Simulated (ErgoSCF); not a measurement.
# [SnH3]− (SMILES [H][Sn-]([H])[H]) at USVWN3(Ergo)/STO-3G

Aim: the vertical ionisation energy of [SnH3]− at USVWN3(Ergo)/STO-3G, from 2 runs. 

Program for the calculation: ErgoSCF 3.8.

4 further runs of the same task are left out: 4 set aside as unsound or not needed.

**1. The system as given**

The species is [SnH3]− (4 atoms), meant as a singlet with charge -1. SMILES: `[H][Sn-]([H])[H]`. Geometry: a GFN2-xTB relaxation, a rough one for these elements and not checked as a minimum.

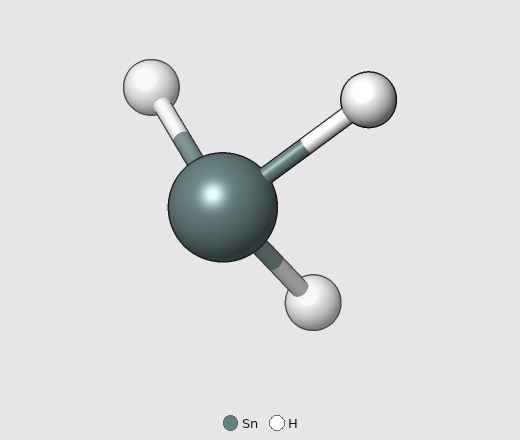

Viewed from a chosen angle; tin teal, hydrogen white.

**2. A single-point energy at USVWN3(Ergo)/STO-3G**

ergo.in reads:

```
# H3Sn
set_nthreads("env")
scf.starting_guess_disturbance = 0.1
charge = -1
XC.type = "LMG"
scf.use_diagonalization = 1
tmpdir = "."
scf.force_unrestricted = 1
basis = "STO-3G"
scf.output_mulliken_pop = 1
scf.max_number_of_iterations = 150
molecule_inline Angstrom
Sn -0.006380 0.005730 0.791670
H  1.637790 -0.033600 -0.251650
H  -0.786860 1.432510 -0.280410
H  -0.844540 -1.404640 -0.259610
EOF
run "SVWN3"
```

The basis set STO-3G is read from a file made from the Basis Set Exchange's data (not shown).

Run with:

```console
$ ergo ergo.in
```

Output:

```text
[...]
INDF Weighted mixed functional:
[...]
INSC Energy   1 =      -6289.57368899741
[...]
INDE E_LUMO =          0.42472534942
[...]
INSC Energy  12 =      -5962.25802480147  ( diff     -0.000000000003638 )
[...]
RESC CONVERGED after  12 iterations.
RESC FINAL ENERGY:      -5962.25802480147
RESC FINAL <S2> =          0.00000000000
[...]
INSC SCF: dipole_moment_x [atomic units] =       0.00888449
INSC SCF: dipole_moment_y [atomic units] =      -0.00816728
INSC SCF: dipole_moment_z [atomic units] =      -1.14170239
[...]
```

Run time: 2.4 s. Hardware: 1 thread of Arm Neoverse V1, shared host; peak memory 0.26 GiB.

**3. Doublet neutral SnH3**

run.inp reads:

```
# H3Sn
set_nthreads("env")
spin_polarization = 1
scf.max_number_of_iterations = 150
scf.starting_guess_disturbance = 0.1
XC.type = "LMG"
basis = "STO-3G"
scf.output_mulliken_pop = 1
tmpdir = "."
scf.use_diagonalization = 1
molecule_inline Angstrom
Sn    -0.006380     0.005730     0.791670
H      1.637790    -0.033600    -0.251650
H     -0.786860     1.432510    -0.280410
H     -0.844540    -1.404640    -0.259610
EOF
run "SVWN3"
```

The basis set STO-3G is read from a file made from the Basis Set Exchange's data (not shown).

Run with:

```console
$ ergo run.inp
```

Output:

```text
[...]
INDF Weighted mixed functional:
[...]
INSC Energy   1 =      -6213.84886069056
[...]
INDE E_LUMO =         -0.08454738923
[...]
INSC Energy  13 =      -5962.31410406285  ( diff     -0.000000000001819 )
[...]
RESC CONVERGED after  13 iterations.
RESC FINAL ENERGY:      -5962.31410406285
RESC FINAL <S2> =          0.75051485697
[...]
INSC SCF: dipole_moment_x [atomic units] =      -0.00484553
INSC SCF: dipole_moment_y [atomic units] =       0.00409655
INSC SCF: dipole_moment_z [atomic units] =       0.57361819
[...]
```

Run time: 2.6 s. Hardware: 1 thread of Arm Neoverse V1, shared host; peak memory 0.26 GiB.

**4. Summary of results**

At USVWN3(Ergo)/STO-3G:

| quantity | value |
| --- | --- |
| singlet [SnH3]−: total energy | -5962.25802 Eh |
| doublet neutral SnH3: total energy | -5962.31410 Eh |
| doublet neutral SnH3: dipole moment | 1.46 D |
| doublet neutral SnH3: ⟨S²⟩ | 0.751 |
| vertical detachment energy (to the doublet neutral) | -1.526 eV |

In words: The species is unbound against losing an electron at this level, by 1.53 eV (−35 kcal/mol); missing correlation or diffuse functions can give that sign where the real anion is bound. In a minimal basis such a difference can be off by several eV, whatever the method. Relativity is left out (singlet [SnH3]−) although the molecule holds a heavy atom. Mulliken charges (doublet neutral SnH3) run from -0.10 on H2 to +0.29 on Sn1; they depend strongly on the basis. Relativity is left out (doublet neutral SnH3) although the molecule holds a heavy atom.
